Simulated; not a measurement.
## Run report: Al12H2C, geometry relaxation (part 1 of 2)

The run: geometry relaxation of Al12H2C (slab, 15 atoms in the cell). Method and program: DFT PBEsol, scalar-relativistic, plane waves, PAW, no spin polarisation.

The input holds or restrains some coordinates. It belongs to a series of runs on one base structure; here: end point B relaxed. Figures and captions count atoms from 1; the log counts them from 0 in places.

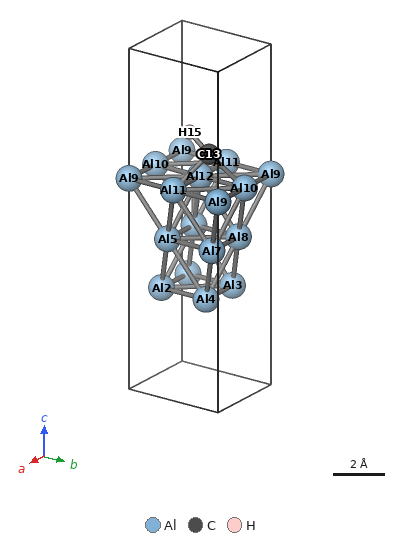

The structure as given in the input (ball-and-stick view of the cell of the calculation, with the vacuum cut short, seen slightly off an axis; atoms are numbered from 1 in the order of the input). An atom can appear more than once, as a periodic image.

**Summary**

| quantity | value |
| --- | --- |
| outcome | converged under the restraints of the input |
| electrons treated | 42 |
| free energy | −6569.0150 eV |
| Fermi energy | 1.574 eV |
| final volume | 445.37 Å³ |
| largest force (length of the vector) at the end, held atoms and coordinates included | 0.181 eV/Å |
| hardware | 1 thread of Arm Neoverse V2, 24 GiB of memory available, shared host |
| wall time | 82 s |
| peak memory | 0.52 GiB |

**Notes**

Warnings of the run: the exchange-correlation potential is rough where the density is thin.

**Input**
```yaml
crystal:
  lattice:
    - [5.727565, 0.0, 0.0]
    - [2.863782, 4.960217, 0.0]
    - [0.0, 0.0, 15.676537]
  atoms:
    - { symbol: Al, position: [0.16666668, 0.16666666, 0.0637896] }
    - { symbol: Al, position: [0.66666668, 0.16666666, 0.0637896] }
    - { symbol: Al, position: [0.16666674, 0.66666663, 0.0637896] }
    - { symbol: Al, position: [0.66666673, 0.66666663, 0.0637896] }
    - { symbol: Al, position: [-0.16666663, 0.33333332, 0.21294681] }
    - { symbol: Al, position: [0.33333337, 0.33333332, 0.21294681] }
    - { symbol: Al, position: [-0.16666657, 0.83333329, 0.21294681] }
    - { symbol: Al, position: [0.33333342, 0.83333329, 0.21294681] }
    - { symbol: Al, position: [0.0, 0.0, 0.36210403] }
    - { symbol: Al, position: [0.49999999, 0.0, 0.36210403] }
    - { symbol: Al, position: [5.0e-08, 0.49999997, 0.36210403] }
    - { symbol: Al, position: [0.50000005, 0.49999997, 0.36210403] }
    - { symbol: C, position: [0.75000007, 0.74999996, 0.45332315] }
    - { symbol: H, position: [1.33333335, 0.33333332, 0.34232925] }
    - { symbol: H, position: [0.81496695, 0.57079967, 0.50435483] }
basis:
  ecutwfc: 420.0
kpoints:
  mp_grid: { grid: [3, 3, 1] }
hamiltonian:
  xc: pbesol
scf:
  occupations: { method: gaussian, width: 0.1 }
  lower_state_search: "off"
relax:
  f_tol: 0.03
  max_steps: 60
  adjacent_minimum: "off"
  constraints: [{ sites: [0, 1, 2, 3] }]
output:
  write_density: true
  write_potential: true
  elf: true
  volumetric_format: npy
```

Launch command:
```bash
dft run input.yaml --threads 1 --pin off --max-ram 3072MiB --backend cpu --events-out ev --progress --plain --runs-dir out
```

**Output**
```
Engine: dft, aarch64-unknown-linux-gnu
Pseudopotentials: kind: paw
Pseudopotential: Al, paw, valence charge 3, recommended cutoff 420 eV (normal), Al.paw
Pseudopotential: C, paw, valence charge 4, recommended cutoff 420 eV (normal), C.paw
Pseudopotential: H, paw, valence charge 1, recommended cutoff 420 eV (normal), H.paw
Functional definition: PBEsol
  exchange = pbesol_x
  correlation = pbesol_c
Crystal: 15 atoms, lattice volume = 445.370 Å³
Basis set: ecut = 420 eV, 8765 PW (Γ), exchange–correlation on 80×80×216 points (8 copies of the dense FFT grid, shifted against one another)
Bands: 36, of which v1, the nominal top of the filled ones, is band 21 counted from 1 (20 counted from 0)
Symmetry: 1 space group operations
Space group: P1 (ITA 1), of the structure as read, at distance tolerance 7.6e-5 Å
k-points: 5 of 9 (time reversal used)
Non-local potential: Al, projectors of the file, l = 0: 2, l = 1: 2, l = 2: 1
Non-local potential: C, projectors of the file, l = 0: 2, l = 1: 2, l = 2: 1
Non-local potential: H, projectors of the file, l = 0: 2, l = 1: 1
PAW form: soft (Blöchl's): semilocal exchange-correlation on the pseudo side does not see the compensation charge
PAW frozen core: Al, regenerated for the run's functional, and the local potential with it (the file was generated under x = pbe(κ = 0.804, μ = 0.2195149727645171), c = pbe(β = 0.06672455060314922))
PAW frozen core: C, regenerated for the run's functional, and the local potential with it (the file was generated under x = pbe(κ = 0.804, μ = 0.2195149727645171), c = pbe(β = 0.06672455060314922))
PAW one-centre angular grid: Al, 110 points (default); XC on 64 Gauss nodes
PAW one-centre angular grid: C, 110 points (default); XC on 64 Gauss nodes
PAW one-centre angular grid: H, 110 points (default); XC on 64 Gauss nodes
Initial density: superposition of atomic densities (neutral atoms: chi_scale 0, normalization atom), corrected by the library's trained network
Initial wavefunctions: pseudopotential atomic-orbital guess
Functional: x = pbesol(κ = 0.804, μ = 0.12345679012345678), c = pbesol(β = 0.046)
SCF iter   1: F=—  HF=-6566.731617 eV  |F-HF|=—  |Δ(HF+E_count)|=         —  Δρ=4.85e-3  dr2=7.30e-1  ethr=1.77e-3  ⟨swp⟩=12.4  Hψ=1301  notcnv=0  defer=1
preconditioner: auto → LDOS  [metal: Δε(μ)=0.092 eV  Ē_g=6.946 eV  σ=0.100 eV  W_gap=0.47  n_scr=50 (ndim 8)  ℏωp=11.4 eV  f_vac=0.371  D(μ)=6.41/eV (n_scr^D=38)  β→1.0]
SCF iter   2: F=—  HF=-6566.650508 eV  |F-HF|=—  |Δ(HF+E_count)|=   8.11e-2  Δρ=2.53e-3  dr2=5.23e-2  ethr=1.74e-3  ⟨swp⟩=1.4  Hψ=225  notcnv=0  defer=28
SCF iter   3: F=—  HF=-6566.648092 eV  |F-HF|=—  |Δ(HF+E_count)|=   2.42e-3  Δρ=1.19e-3  dr2=2.45e-2  ethr=1.25e-4  ⟨swp⟩=2.4  Hψ=255  notcnv=0  defer=34
SCF iter   4: F=—  HF=-6566.645888 eV  |F-HF|=—  |Δ(HF+E_count)|=   2.20e-3  Δρ=5.70e-4  dr2=5.29e-3  ethr=5.83e-5  ⟨swp⟩=1.8  Hψ=219  notcnv=0  defer=34
SCF iter   5: F=—  HF=-6566.645344 eV  |F-HF|=—  |Δ(HF+E_count)|=   5.45e-4  Δρ=2.60e-4  dr2=6.12e-4  ethr=1.26e-5  ⟨swp⟩=1.0  Hψ=180  notcnv=0  defer=34
SCF iter   6: F=—  HF=-6566.645310 eV  |F-HF|=—  |Δ(HF+E_count)|=   3.37e-5  Δρ=9.80e-5  dr2=1.57e-4  ethr=1.46e-6  ⟨swp⟩=2.0  Hψ=218  notcnv=0  defer=34
SCF iter   7: F=-6566.645299 eV  HF=-6566.645306 eV  |F-HF|=7.01e-6  |Δ(HF+E_count)|=   3.91e-6  Δρ=2.69e-5  dr2=9.29e-6  ethr=5.36e-8  ⟨swp⟩=11.2  Hψ=1396  notcnv=0
SCF 1 converged in 7 iterations: F = -6566.645299 eV  dr2 = 9.29e-6
  greatest PAW one-centre occupation: 0.664 electrons in one spin orbital (limit 2), on the C atom at site 12 (counted from 0), in its partial waves of l = 0
relax step   1: F+E_penalty+E_count = -6566.64529893 eV  Δ(F+E_penalty+E_count) = +0.000e0 eV  max|allowed force component| = 1.981e0 eV/Å  Δτ_max = 0.0000 Å  (7 SCF iters, dr2 threshold 2.25e-5 eV, accepted)
Initial density: handed on by an earlier stage of this run
Initial wavefunctions: those handed on with the density
iter 1 solved again at ethr=9.42e-4 eV; its pass at ethr=3.10e-3 eV (dr2=3.96e-1 eV) is discarded
SCF iter   1: F=—  HF=-6567.451268 eV  |F-HF|=—  |Δ(HF+E_count)|=         —  Δρ=8.04e-3  dr2=4.04e-1  ethr=9.42e-4  ⟨swp⟩=2.2  Hψ=844  notcnv=0  defer=28
preconditioner: auto → LDOS  [metal: Δε(μ)=0.049 eV  Ē_g=7.017 eV  σ=0.100 eV  W_gap=0.27  n_scr=50 (ndim 8)  ℏωp=11.4 eV  f_vac=0.378  D(μ)=8.16/eV (n_scr^D=50)  β→1.0]
SCF iter   2: F=—  HF=-6567.384869 eV  |F-HF|=—  |Δ(HF+E_count)|=   6.64e-2  Δρ=4.93e-3  dr2=1.67e-1  ethr=9.42e-4  ⟨swp⟩=2.0  Hψ=294  notcnv=0  defer=28
SCF iter   3: F=—  HF=-6567.344795 eV  |F-HF|=—  |Δ(HF+E_count)|=   4.01e-2  Δρ=6.65e-4  dr2=5.01e-3  ethr=3.97e-4  ⟨swp⟩=2.0  Hψ=294  notcnv=0  defer=28
SCF iter   4: F=—  HF=-6567.344436 eV  |F-HF|=—  |Δ(HF+E_count)|=   3.59e-4  Δρ=1.63e-4  dr2=3.04e-4  ethr=1.19e-5  ⟨swp⟩=2.0  Hψ=279  notcnv=0  defer=33
SCF iter   5: F=-6567.344379 eV  HF=-6567.344449 eV  |F-HF|=6.99e-5  |Δ(HF+E_count)|=   1.29e-5  Δρ=7.47e-5  dr2=8.64e-5  ethr=2.38e-7  ⟨swp⟩=11.6  Hψ=1514  notcnv=0
SCF 2 converged in 5 iterations: F = -6567.344379 eV  dr2 = 8.64e-5
  greatest PAW one-centre occupation: 0.660 electrons in one spin orbital (limit 2), on the C atom at site 12 (counted from 0), in its partial waves of l = 0
relax step   2: F+E_penalty+E_count = -6567.34437909 eV  Δ(F+E_penalty+E_count) = -6.991e-1 eV  max|allowed force component| = 1.431e0 eV/Å  Δτ_max = 0.1920 Å  (5 SCF iters, dr2 threshold 1.00e-4 eV, accepted)
iter 1 solved again at ethr=1.17e-3 eV; its pass at ethr=3.10e-3 eV (dr2=4.91e-1 eV) is discarded
SCF iter   1: F=—  HF=-6567.866069 eV  |F-HF|=—  |Δ(HF+E_count)|=         —  Δρ=8.98e-3  dr2=5.13e-1  ethr=1.17e-3  ⟨swp⟩=1.2  Hψ=781  notcnv=0  defer=28
preconditioner: auto → LDOS  [metal: Δε(μ)=0.052 eV  Ē_g=7.098 eV  σ=0.100 eV  W_gap=0.28  n_scr=50 (ndim 8)  ℏωp=11.4 eV  f_vac=0.382  D(μ)=9.00/eV (n_scr^D=50)  β→1.0]
SCF iter   2: F=—  HF=-6567.781623 eV  |F-HF|=—  |Δ(HF+E_count)|=   8.44e-2  Δρ=5.46e-3  dr2=1.42e-1  ethr=1.17e-3  ⟨swp⟩=2.0  Hψ=294  notcnv=0  defer=28
SCF iter   3: F=—  HF=-6567.747084 eV  |F-HF|=—  |Δ(HF+E_count)|=   3.45e-2  Δρ=1.24e-3  dr2=2.09e-2  ethr=3.38e-4  ⟨swp⟩=2.0  Hψ=320  notcnv=0  defer=30
SCF iter   4: F=—  HF=-6567.745710 eV  |F-HF|=—  |Δ(HF+E_count)|=   1.37e-3  Δρ=6.61e-4  dr2=7.47e-3  ethr=4.97e-5  ⟨swp⟩=2.6  Hψ=265  notcnv=0  defer=31
SCF iter   5: F=—  HF=-6567.745199 eV  |F-HF|=—  |Δ(HF+E_count)|=   5.10e-4  Δρ=3.26e-4  dr2=1.43e-3  ethr=1.78e-5  ⟨swp⟩=1.0  Hψ=147  notcnv=0  defer=31
SCF iter   6: F=-6567.745054 eV  HF=-6567.745107 eV  |F-HF|=5.28e-5  |Δ(HF+E_count)|=   9.20e-5  Δρ=8.64e-5  dr2=8.30e-5  ethr=2.38e-7  ⟨swp⟩=11.6  Hψ=1534  notcnv=0
SCF 3 converged in 6 iterations: F = -6567.745054 eV  dr2 = 8.30e-5
  greatest PAW one-centre occupation: 0.658 electrons in one spin orbital (limit 2), on the C atom at site 12 (counted from 0), in its partial waves of l = 0
[...]
relax step   3: F+E_penalty+E_count = -6567.74505434 eV  Δ(F+E_penalty+E_count) = -4.007e-1 eV  max|allowed force component| = 9.382e-1 eV/Å  Δτ_max = 0.1993 Å  (6 SCF iters, dr2 threshold 1.00e-4 eV, accepted)
preconditioner: auto → LDOS  [insulator: Δε(μ)=0.153 eV  Ē_g=7.103 eV  σ=0.100 eV  W_gap=0.58  n_scr=50 (ndim 8)  ℏωp=11.4 eV  f_vac=0.384  D(μ)=8.35/eV (n_scr^D=50)  ε∞_Penn≈3.6  β→1.0]
  greatest PAW one-centre occupation: 0.654 electrons in one spin orbital (limit 2), on the C atom at site 12 (counted from 0), in its partial waves of l = 0
relax step   4: F+E_penalty+E_count = -6567.98790470 eV  Δ(F+E_penalty+E_count) = -2.429e-1 eV  max|allowed force component| = 9.162e-1 eV/Å  Δτ_max = 0.1949 Å  (7 SCF iters, dr2 threshold 1.00e-4 eV, accepted)
eigensolver tolerance schedule calibrated: the retry pair's looser diagonalisation under-reported the residual by θ = 0.14 (0.15/decade); ethr = c·dr2/N_el runs at the constant in force after the calibration composes with the one it found (an armed cap, an earlier calibration), c = 4.4e-2
preconditioner: auto → LDOS  [insulator: Δε(μ)=0.168 eV  Ē_g=7.106 eV  σ=0.100 eV  W_gap=0.60  n_scr=50 (ndim 8)  ℏωp=11.4 eV  f_vac=0.386  D(μ)=7.46/eV (n_scr^D=38)  ε∞_Penn≈3.6  β→1.0]
  greatest PAW one-centre occupation: 0.655 electrons in one spin orbital (limit 2), on the C atom at site 12 (counted from 0), in its partial waves of l = 0
relax step   5: F+E_penalty+E_count = -6568.21503753 eV  Δ(F+E_penalty+E_count) = -2.271e-1 eV  max|allowed force component| = 7.000e-1 eV/Å  Δτ_max = 0.1995 Å  (6 SCF iters, dr2 threshold 1.00e-4 eV, accepted)
preconditioner: auto → LDOS  [insulator: Δε(μ)=0.152 eV  Ē_g=7.094 eV  σ=0.100 eV  W_gap=0.54  n_scr=50 (ndim 8)  ℏωp=11.4 eV  f_vac=0.389  D(μ)=7.65/eV (n_scr^D=50)  ε∞_Penn≈3.6  β→1.0]
relax step   6: F+E_penalty+E_count = -6568.44027000 eV  Δ(F+E_penalty+E_count) = -2.252e-1 eV  max|allowed force component| = 7.392e-1 eV/Å  Δτ_max = 0.1951 Å  (5 SCF iters, dr2 threshold 1.00e-4 eV, accepted)
preconditioner: auto → LDOS  [metal: Δε(μ)=0.043 eV  Ē_g=7.107 eV  σ=0.100 eV  W_gap=0.23  n_scr=50 (ndim 8)  ℏωp=11.4 eV  f_vac=0.390  D(μ)=8.56/eV (n_scr^D=50)  β→1.0]
  greatest PAW one-centre occupation: 0.652 electrons in one spin orbital (limit 2), on the C atom at site 12 (counted from 0), in its partial waves of l = 0
relax step   7: F+E_penalty+E_count = -6568.64491385 eV  Δ(F+E_penalty+E_count) = -2.046e-1 eV  max|allowed force component| = 5.728e-1 eV/Å  Δτ_max = 0.1968 Å  (5 SCF iters, dr2 threshold 1.00e-4 eV, accepted)
preconditioner: auto → LDOS  [metal: Δε(μ)=0.048 eV  Ē_g=7.093 eV  σ=0.100 eV  W_gap=0.26  n_scr=50 (ndim 8)  ℏωp=11.4 eV  f_vac=0.389  D(μ)=11.53/eV (n_scr^D=64)  β→1.0]
  greatest PAW one-centre occupation: 0.653 electrons in one spin orbital (limit 2), on the C atom at site 12 (counted from 0), in its partial waves of l = 0
relax step   8: F+E_penalty+E_count = -6568.82557650 eV  Δ(F+E_penalty+E_count) = -1.807e-1 eV  max|allowed force component| = 4.220e-1 eV/Å  Δτ_max = 0.2000 Å  (6 SCF iters, dr2 threshold 1.00e-4 eV, accepted)
preconditioner: auto → LDOS  [insulator: Δε(μ)=0.147 eV  Ē_g=7.061 eV  σ=0.100 eV  W_gap=0.52  n_scr=50 (ndim 8)  ℏωp=11.4 eV  f_vac=0.389  D(μ)=7.77/eV (n_scr^D=50)  ε∞_Penn≈3.6  β→1.0]
relax step   9: F+E_penalty+E_count = -6568.95235909 eV  Δ(F+E_penalty+E_count) = -1.268e-1 eV  max|allowed force component| = 2.899e-1 eV/Å  Δτ_max = 0.2000 Å  (7 SCF iters, dr2 threshold 9.67e-5 eV, accepted)
preconditioner: auto → LDOS  [insulator: Δε(μ)=0.348 eV  Ē_g=7.066 eV  σ=0.100 eV  W_gap=0.65  n_scr=50 (ndim 8)  ℏωp=11.4 eV  f_vac=0.389  D(μ)=7.04/eV (n_scr^D=38)  ε∞_Penn≈3.6  β→1.0]
  Residual-converged pass: ⟨swp⟩=1.0  Hψ=200  notcnv=0  max |occ|·‖R‖ = 6.6e-9 eV (tolerance 1.0e-8 eV)  dr2=9.52e-6  dr2_onsite=9.58e-8  max |Δocc| = 5.7e-11
relax step  10: F+E_penalty+E_count = -6568.97723946 eV  Δ(F+E_penalty+E_count) = -2.488e-2 eV  max|allowed force component| = 4.793e-1 eV/Å  Δτ_max = 0.1974 Å  (8 SCF iters, dr2 threshold 3.97e-5 eV, accepted)
preconditioner: auto → LDOS  [insulator: Δε(μ)=0.273 eV  Ē_g=7.025 eV  σ=0.100 eV  W_gap=0.64  n_scr=50 (ndim 8)  ℏωp=11.4 eV  f_vac=0.379  D(μ)=6.87/eV (n_scr^D=38)  ε∞_Penn≈3.6  β→1.0]
  greatest PAW one-centre occupation: 0.656 electrons in one spin orbital (limit 2), on the C atom at site 12 (counted from 0), in its partial waves of l = 0
relax step  11: F+E_penalty+E_count = -6569.00061864 eV  Δ(F+E_penalty+E_count) = -2.338e-2 eV  max|allowed force component| = 1.508e-1 eV/Å  Δτ_max = 0.1256 Å  (8 SCF iters, dr2 threshold 1.00e-4 eV, accepted)
preconditioner: auto → LDOS  [insulator: Δε(μ)=0.254 eV  Ē_g=7.057 eV  σ=0.100 eV  W_gap=0.66  n_scr=50 (ndim 8)  ℏωp=11.4 eV  f_vac=0.388  D(μ)=6.92/eV (n_scr^D=38)  ε∞_Penn≈3.6  β→1.0]
relax step  12: F+E_penalty+E_count = -6569.01499951 eV  Δ(F+E_penalty+E_count) = -1.438e-2 eV  max|allowed force component| = 2.615e-2 eV/Å  Δτ_max = 0.0785 Å  (9 SCF iters, dr2 threshold 2.25e-6 eV, accepted)
preconditioner: auto → LDOS  [insulator: Δε(μ)=0.260 eV  Ē_g=7.049 eV  σ=0.100 eV  W_gap=0.66  n_scr=50 (ndim 8)  ℏωp=11.4 eV  f_vac=0.386  D(μ)=6.90/eV (n_scr^D=38)  ε∞_Penn≈3.6  β→1.0]
relax step  13: F+E_penalty+E_count = -6569.01500035 eV  Δ(F+E_penalty+E_count) = -8.417e-7 eV  max|allowed force component| = 2.606e-2 eV/Å  Δτ_max = 0.0000 Å  (4 SCF iters, accepted)
```

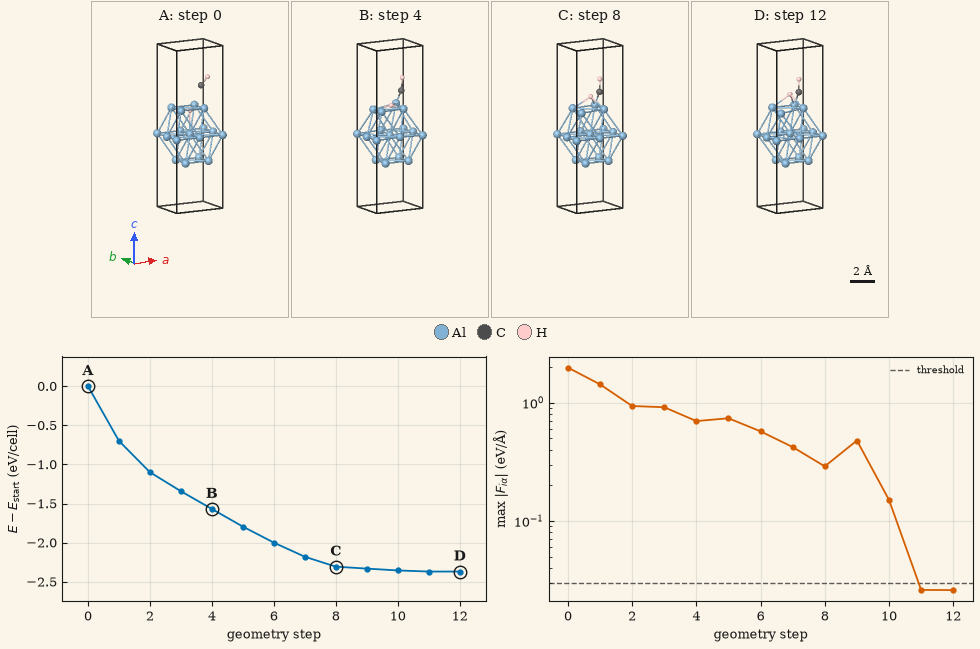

Frames of the restrained relaxation (ball-and-stick view of the cell of the calculation, with the vacuum cut short (origin shifted), seen slightly off an axis) above the curves, on which the letters mark them (the first geometry is step 0 here and step 1 in the log).

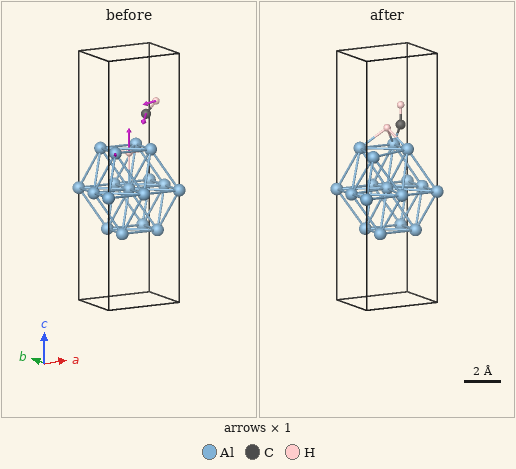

Before (left) and after (right) the restrained relaxation, at one scale (ball-and-stick view of the cell of the calculation, with the vacuum cut short (origin shifted), seen slightly off an axis). The pink arrows give the displacements, at true length. The largest move is that of H14, 1.39 Å. By element the largest moves are H 1.39 Å, C 0.97 Å, Al 0.23 Å. The cell doesn't change. Distances before and after: Al6–H14 2.028 → 3.371 Å, Al12–C13 2.863 → 1.960 Å, Al10–H14 1.682 → 1.910 Å, Al10–Al11 2.864 → 3.007 Å. New near contacts form: Al12–C13 (2.86 → 1.96 Å). Among the angles that change: Al10–C13–H15 151.7° → 117.8°, Al10–H14–Al11 116.7° → 90.8°, Al11–C13–H15 93.4° → 117.8°. After 12 geometry steps the energy has fallen by 2.370 eV per cell of the calculation. Largest force component left free by the constraints: 2 eV/Å at the start, 0.026 eV/Å at the end. (Atoms are counted from 1 in the order of the input.)

```
NSCF: frozen V_eff on 5 k-points
the band table was solved once a step of the walk had ended and its energy, with any forces and stress, was formed, with the checks that follow a solve (1440 applications of the Hamiltonian). They found nothing against the state; the energy, forces and stress were not computed again (output.eigenvalues in the input reference)
WARN: The output density's exchange-correlation potential varies sharply where the density is thin. Do not read a vacuum level from v_tot or v_xc, or from such a field of the output density. On a cell that repeats whose density bears no net charge and no dipole along the vacuum's axis use v_es (v_loc + v_h of the components); under efield.dipole_correction with no amplitude use v_es + v_field, which holds any external_charges[].barrier, or the levels of the report's work_function block, which leave it out; under a non-zero efield.amplitude the vacuum is tilted and has no level; on a cell that repeats and bears such a dipole with no correction it is tilted too, and efield.dipole_correction with no amplitude gives each side of its ramp a level where efield: is served; in a cell that repeats whose density bears a net charge (total_charge, or a fill off its count) it is curved and has none; of a slab under crystal.periodic whose density bears no net charge use v_es, which has a level on each side, short of where the two are joined; of another it falls or rises all the way out and has none; of a slab beside external_charges read slab_vacuum_level instead, which it has where they leave it neutral. The grid or the basis barely resolves most such structure, and the values can differ between equally converged runs; as a rule a tighter scf.convergence.dr2_threshold does not remove it. Where the density itself ripples (under the LDA too) a higher basis.ecutwfc lessens it. The files hold the spikes' plane waves up to the density's cutoff. Files: v_tot_of_output_density and the like, and their columns of v_z.tsv (output.write_potential); v_xc_of_output_density and the like, and their columns of v_comp_z.tsv (output.write_potential_components). Measured: with its Gaussian average of σ = 0.25 Å subtracted twice, the exchange-correlation potential is over 0.1 eV at 5433 of the grid points where the equally averaged density (valence and model cores) is under 1e-3 e/Å³, and 1.10 eV at the most among them, at an averaged density of 7.8e-6 e/Å³. The input density's (outcome.potential() and, of a run that writes arrays, v_tot and v_xc) is over 0.1 eV, so measured, at 5348 points of its own thin density, 1.03 eV at the most. See output.write_potential in the manual, Limitations
Free energy (F): -6569.015000 eV
Harris-Foulkes:  -6569.015000 eV  (|F-HF|=3.41e-9)
Internal energy: -6568.980479 eV  (E = F + TS)
[...]
E sigma→0 (E₀):  -6568.997739 eV
Entropy (-TS):   -0.034522 eV (-2.301 meV/atom)
Fermi energy:    1.574362 eV
--- Per-component energies (eV) ---
  E_band       = -124.822957
  E_kinetic    = 382.696224
  E_local      = -3976.784832  (includes V_loc(G=0)·N_el)
  E_nonlocal   = 156.119603
  E_hartree    = 1894.355252
  E_xc         = -532.221388
  E_vxc        = -424.253577  (∫ρ·V_xc dr)
  E_paw        = -5552.828774  (= ΣΔE_a)
  E_vpaw       = -51.309468  (= ΣTr[D̂ρ^β])
  E_aug_tail   = -0.002376  (compensation charges beyond the density's cutoff)
  E_ewald      = 1059.435044
  E_core_change = 0.250769  (= ΣΔE_core)
  E_smearing   = -0.034522  (= −TS)
  E_closure    = 0.000000  (closes the sum)
  Σ components = -6569.015000   (vs F -6569.015000, Δ=0.00e0)
```
